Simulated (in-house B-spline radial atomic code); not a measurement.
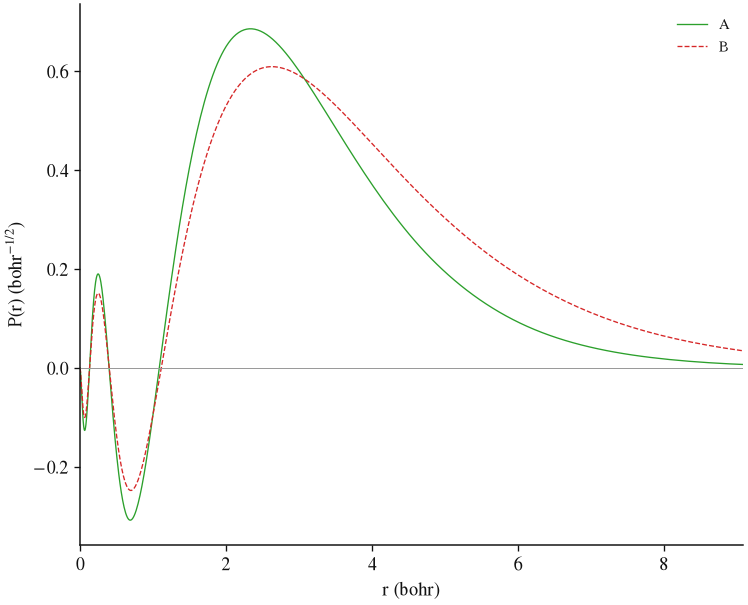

Atomic tin (Sn) was computed in two configurations: [Ar] 3d10 4s2 4p5 4d10 5s2 5p2 6f1 (high spin); [Kr] 4d10 5s2 5p2 (high spin). Theory: non-relativistic Hartree-Fock, spin-polarised, average of configuration, point nucleus, basis-set limit (computed with an in-house B-spline radial code).

The plot shows P(r) = r R(r) of the 5p up orbital in both runs.

Which curve belongs to which run?

A is [Ar] 3d10 4s2 4p5 4d10 5s2 5p2 6f1 (high spin) (⟨r⟩ = 2.74 bohr, eigenvalue −15.4 eV); B is [Kr] 4d10 5s2 5p2 (high spin) (⟨r⟩ = 3.25 bohr, eigenvalue −7.23 eV). The orbital is smaller where the other electrons screen the nucleus less.

Timing: of two timed runs behind this, the shorter took 0.45 s of wall time and the longer 2.4 s, on one thread (processor not recorded).
